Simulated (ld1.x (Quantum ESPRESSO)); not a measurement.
# A PAW potential for Ag, from input to tests, part 2 of 2

Task: generate the file, and judge it by its errors in other configurations, its logarithmic derivatives, its ghosts and its cutoff.

ld1.x (Quantum ESPRESSO) 7.5; PBEsol, scalar-relativistic. The steps go on from the part before.

## (3) Configuration tests

Ag.test.in

```
 &input
   title='Ag', zed=47., rel=1, dft='PBESOL', iswitch=2,
   config='[Kr] 4d10 5s0.75 5p0'
 /
 &test
   file_pseudo='Ag.UPF', nconf=8,
   configts(1)='4d10 5s0.75 5p0',
   configts(2)='4d10 5s1 5p0',
   configts(3)='4d10 5s0 5p0',
   configts(4)='4d9 5s0 5p0',
   configts(5)='4d9 5s1 5p1',
   configts(6)='4d10 5s0.5 5p0',
   configts(7)='4d8 5s0 5p0',
   configts(8)='4d9 5s2 5p0'
 /
```

Started as:

```console
$ ld1.x < Ag.test.in > Ag.test.out
```

Ag.test.out, the pseudopotential blocks, each with the warnings that came before it:

```text
     ---------------------- Testing the pseudopotential ----------------------

     Ag
     scalar relativistic calculation

     atomic number is 47.00   valence charge is 11.00
     dft =SLA  PW   PSX  PSC   lsd =0 sic =0 latt =0  beta=0.20 tr2=1.0E-14
     mesh =1237 r(mesh) =  99.46963 xmin = -7.00 dx = 0.01250

     n l     nl             e AE (Ry)        e PS (Ry)    De AE-PS (Ry)
     3 2     4D   1(10.00)       -0.68866       -0.68867        0.00001
     1 0     5S   1( 0.75)       -0.44315       -0.44315        0.00000
     2 1     5P   1( 0.00)       -0.13991       -0.13991        0.00000

     eps = 8.7E-15  iter =  4

     Etot =  -10626.914183 Ry,   -5313.457092 Ha, -144586.533219 eV
     Etotps =  -349.955893 Ry,    -174.977946 Ha,   -4761.392482 eV

     Ekin =     156.866951 Ry,      78.433475 Ha,    2134.283594 eV
     Encl =    -284.595090 Ry,    -142.297545 Ha,   -3872.113464 eV
     Ehrt =      70.741606 Ry,      35.370803 Ha,     962.488587 eV
     Ecxc =    -292.969359 Ry,    -146.484680 Ha,   -3986.051200 eV
     (Ecc =     -20.678359 Ry,     -10.339179 Ha,    -281.343406 eV)

     ---------------------- End of pseudopotential test ----------------------

     Warning: n=2, l=1 expected 0 nodes, found 1
     ---------------------- Testing the pseudopotential ----------------------

     Ag
     [...]
     n l     nl             e AE (Ry)        e PS (Ry)    De AE-PS (Ry)
     3 2     4D   1(10.00)       -0.54776       -0.54773       -0.00003
     1 0     5S   1( 1.00)       -0.32490       -0.32514        0.00024
     2 1     5P   1( 0.00)       -0.04913       -0.04913        0.00000

     eps = 6.8E-15  iter = 11

     Etot =  -10627.010055 Ry,   -5313.505027 Ha, -144587.837622 eV
     Etotps =  -350.051799 Ry,    -175.025899 Ha,   -4762.697353 eV
     dEtot_ae =      -0.095872 Ry
     dEtot_ps =      -0.095906 Ry,   Delta E=       0.000034 Ry

     [...]
     ---------------------- End of pseudopotential test ----------------------

     ---------------------- Testing the pseudopotential ----------------------

     Ag
     [...]
     n l     nl             e AE (Ry)        e PS (Ry)    De AE-PS (Ry)
     3 2     4D   1(10.00)       -1.14970       -1.14939       -0.00031
     1 0     5S   1( 0.00)       -0.82558       -0.82355       -0.00203
     2 1     5P   1( 0.00)       -0.45342       -0.43669       -0.01673  !

     eps = 1.6E-15  iter = 12

     Etot =  -10626.440783 Ry,   -5313.220392 Ha, -144580.092288 eV
     Etotps =  -349.483118 Ry,    -174.741559 Ha,   -4754.960061 eV
     dEtot_ae =       0.473400 Ry
     dEtot_ps =       0.472774 Ry,   Delta E=       0.000626 Ry

     [...]
     ---------------------- End of pseudopotential test ----------------------

     ---------------------- Testing the pseudopotential ----------------------

     Ag
     [...]
     n l     nl             e AE (Ry)        e PS (Ry)    De AE-PS (Ry)
     3 2     4D   1( 9.00)       -2.12305       -2.13323        0.01018  !
     1 0     5S   1( 0.00)       -1.52198       -1.52092       -0.00106
     2 1     5P   1( 0.00)       -1.04282       -1.02749       -0.01534  !

     eps = 6.4E-16  iter =  9

     Etot =  -10624.815478 Ry,   -5312.407739 Ha, -144557.978886 eV
     Etotps =  -347.853663 Ry,    -173.926831 Ha,   -4732.790189 eV
     dEtot_ae =       2.098705 Ry
     dEtot_ps =       2.102230 Ry,   Delta E=      -0.003525 Ry

     [...]
     ---------------------- End of pseudopotential test ----------------------

     BEWARE! Errors in PS-KS equations
     Warning: n=1, l=0 expected 0 nodes, found 1
     Warning: n=3, l=2 expected 0 nodes, found 1
     ---------------------- Testing the pseudopotential ----------------------

     Ag
     [...]
     n l     nl             e AE (Ry)        e PS (Ry)    De AE-PS (Ry)
     3 2     4D   1( 9.00)       -0.92004       -1.42214        0.50210  !
     1 0     5S   1( 1.00)       -0.49902       -0.94148        0.44246  !
     2 1     5P   1( 1.00)       -0.15307       -0.41893        0.26586  !

     eps = 9.6E-15  iter = 96

     Etot =  -10626.377435 Ry,   -5313.188717 Ha, -144579.230389 eV
     Etotps =  -349.500325 Ry,    -174.750162 Ha,   -4755.194167 eV
     dEtot_ae =       0.536748 Ry
     dEtot_ps =       0.455568 Ry,   Delta E=       0.081180 Ry

     [...]
     ---------------------- End of pseudopotential test ----------------------

     ---------------------- Testing the pseudopotential ----------------------

     Ag
     [...]
     n l     nl             e AE (Ry)        e PS (Ry)    De AE-PS (Ry)
     3 2     4D   1(10.00)       -0.83643       -0.83641       -0.00002
     1 0     5S   1( 0.50)       -0.56645       -0.56602       -0.00043
     2 1     5P   1( 0.00)       -0.23895       -0.23638       -0.00257

     eps = 7.1E-15  iter = 10

     Etot =  -10626.788108 Ry,   -5313.394054 Ha, -144584.817875 eV
     Etotps =  -349.829867 Ry,    -174.914933 Ha,   -4759.677816 eV
     dEtot_ae =       0.126076 Ry
     dEtot_ps =       0.126026 Ry,   Delta E=       0.000050 Ry

     [...]
     ---------------------- End of pseudopotential test ----------------------

     ---------------------- Testing the pseudopotential ----------------------

     Ag
     [...]
     n l     nl             e AE (Ry)        e PS (Ry)    De AE-PS (Ry)
     3 2     4D   1( 8.00)       -3.21369       -3.24689        0.03321  !
     1 0     5S   1( 0.00)       -2.30154       -2.30732        0.00578  !
     2 1     5P   1( 0.00)       -1.72883       -1.72883        0.00000

     eps = 3.8E-16  iter =  7

     Etot =  -10622.156167 Ry,   -5311.078084 Ha, -144521.797113 eV
     Etotps =  -345.173482 Ry,    -172.586741 Ha,   -4696.324464 eV
     dEtot_ae =       4.758016 Ry
     dEtot_ps =       4.782411 Ry,   Delta E=      -0.024395 Ry

     [...]
     ---------------------- End of pseudopotential test ----------------------

     ---------------------- Testing the pseudopotential ----------------------

     Ag
     [...]
     n l     nl             e AE (Ry)        e PS (Ry)    De AE-PS (Ry)
     3 2     4D   1( 9.00)       -0.78707       -0.79101        0.00394
     1 0     5S   1( 2.00)       -0.41107       -0.41260        0.00154
     2 1     5P   1( 0.00)       -0.08764       -0.08764        0.00000

     eps = 7.4E-15  iter = 14

     Etot =  -10626.712334 Ry,   -5313.356167 Ha, -144583.786920 eV
     Etotps =  -349.753051 Ry,    -174.876526 Ha,   -4758.632681 eV
     dEtot_ae =       0.201849 Ry
     dEtot_ps =       0.202842 Ry,   Delta E=      -0.000992 Ry

     [...]
     ---------------------- End of pseudopotential test ----------------------
```

1 test gave no usable energy difference (4d9 5s1 5p1).

Energies count from the reference configuration 4d10 5s0.75 5p0; the error is all-electron less pseudo. A star marks tests that logged a warning.

| valence configuration | charge | ΔE all-electron (eV) | error AE − PS (meV) |
| --- | --- | --- | --- |
| 4d10 5s1 5p0 * | 0 | -1.304 | +0.5 |
| 4d10 5s0 5p0 | +1 | 6.441 | +8.5 |
| 4d9 5s0 5p0 | +2 | 28.554 | -48 |
| 4d10 5s0.5 5p0 | +0.5 | 1.715 | +0.7 |
| 4d8 5s0 5p0 | +3 | 64.736 | -332 |
| 4d9 5s2 5p0 | 0 | 2.746 | -13 |

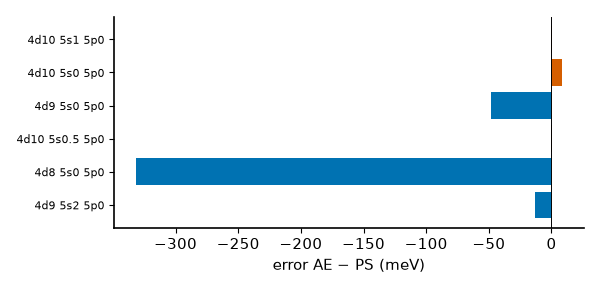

Error of the potential in each test configuration.

## (4) Does it scatter like the atom?

Taken from the files of the generation run. The phase is arctan(r·u′/u) with u = r·R, unwrapped, with energies in Ry. A pole is an energy at which the radial function vanishes at the test radius. The pseudo phase is shifted by a multiple of π to meet the all-electron one at the reference energy. Levels narrower than the energy grid can be missing from the poles. Where the grid stepped over a known ghost or core level, its pole and its step of π were put in at the level's energy. The last column is the largest difference on the grid between −1 and +1 Ry.

| channel | radius (bohr) | reference (Ry) | poles AE | poles PS | window around the reference with phases within 0.05 rad (Ry) | largest difference near zero (rad) |
| --- | --- | --- | --- | --- | --- | --- |
| s | 3.51 | -0.44 | 0.14, 4.39 | 0.14, 4.34 | the whole range | 0.000 |
| p | 3.51 | -0.14 | 0.90 | -0.57, 0.90 | above -0.5 | 3.139 |
| d | 3.51 | -0.69 | -0.65, 2.36 | -0.65, 2.36 | the whole range | 0.001 |

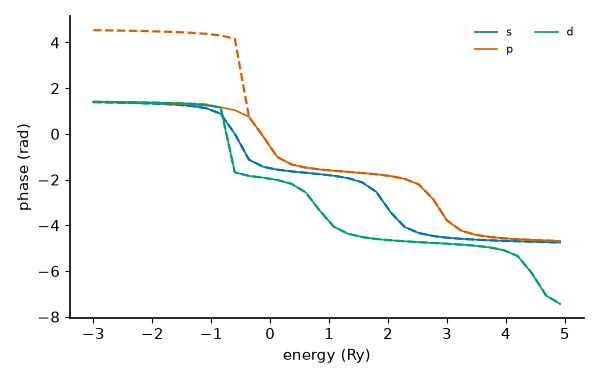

Phases by channel: all-electron solid, pseudo dashed.

## (5) Cutoff and ghost test in a Bessel basis

This step uses the generator's waves and projectors in a separate script. Basis: spherical Bessel functions vanishing at 20 bohr, q² up to the cutoff; potential fixed at the reference.

All-electron valence levels (Ry): 5s -0.4431, 5p -0.1399, 4d -0.6887. The lowest levels of each channel (Ry) by cutoff; the last column sums, over occupied levels, occupation times the distance from the level at 400 Ry. A positive value at high cutoff is not a bound level.

| cutoff (Ry) | s #1 | s #2 | p #1 | p #2 | d #1 | f #1 | Σ f·Δε (mRy) |
| --- | --- | --- | --- | --- | --- | --- | --- |
| 8 | -0.4429 | -0.0386 | -0.1399 | 0.0107 | 0.0067 | 0.0745 | 6953.9 |
| 18 | -4.7047 | -0.4431 | -0.1399 | 0.0107 | -0.2093 | 0.0745 | 4794.0 |
| 35 | -5.8871 | -0.4432 | -0.4228 | -0.1399 | -0.6100 | 0.0745 | 787.2 |
| 50 | -5.9199 | -0.4432 | -0.5618 | -0.1399 | -0.6864 | 0.0745 | 23.6 |
| 55 | -5.9199 | -0.4432 | -0.5663 | -0.1399 | -0.6878 | 0.0745 | 9.2 |
| 80 | -5.9214 | -0.4432 | -0.5683 | -0.1399 | -0.6883 | 0.0745 | 3.9 |
| 100 | -5.9222 | -0.4432 | -0.5691 | -0.1399 | -0.6886 | 0.0745 | 0.8 |
| 120 | -5.9223 | -0.4432 | -0.5692 | -0.1399 | -0.6886 | 0.0745 | 0.6 |
| 400 | -5.9223 | -0.4432 | -0.5693 | -0.1399 | -0.6887 | 0.0745 | 0.0 |

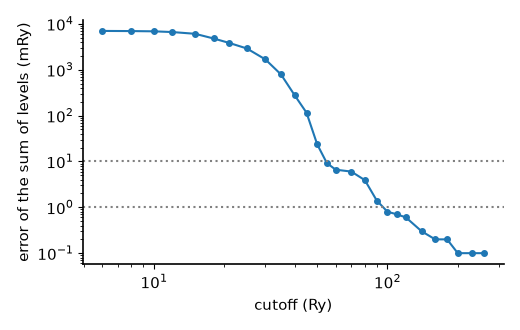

Occupation-weighted error of the valence levels against the cutoff; the dotted lines mark 10 and 1 mRy.

The sum stays within 10 mRy from 55 Ry and within 1 mRy from 100 Ry. The sum leaves out empty levels, which can need more. Ghost test: ghost states, bound below the all-electron valence or empty levels of the same l: s at -80.6 eV, p at -7.7 eV.

## (6) Summary of results

The summary covers parts 1 to 2.

```
                                                quantity                                        value
               cutoffs for 10 and 1 mRy, occupied levels                             55 Ry and 100 Ry
                                            bound ghosts                s at -80.58 eV, p at -7.75 eV
                            largest test error (AE − PS)  -332 meV, for 4d8 5s0 5p0 (1 test unsolved)
largest phase difference near zero energy, channels read                                    3.139 rad
         lowest eigenvalue of the overlap (Bessel basis)                                    0.081 (d)
```

It has a bound ghost (s, p), a state that the atom doesn't have, and that rules the file out. By total energies transferability is poor: the largest error is 332 meV on 64.7 eV, for 4d8 5s0 5p0. That test lies far up in energy; among those under 40 eV, nearer to bonding, the largest error is 48 meV. Of the tests 1 gave no usable energy difference, which is a warning in itself. By its cutoff, 55 Ry for the looser tolerance, it is of middling hardness. The slowest occupied level is 4d: taken alone it needs 55 Ry to come within 1 mRy, against 8 Ry for 5s. Of the channels read, p scatters worst near zero energy, by up to 3.14 rad. A step near π is an extra or missing state, not a misfit of shape. The pseudo curves have a pole with no partner nearby in the atom's: p at -0.57 Ry. These are tests on the free atom; a crystal test is still owed.

Run time: the calculation behind this took 2.3 s of wall time on one thread (processor not recorded).
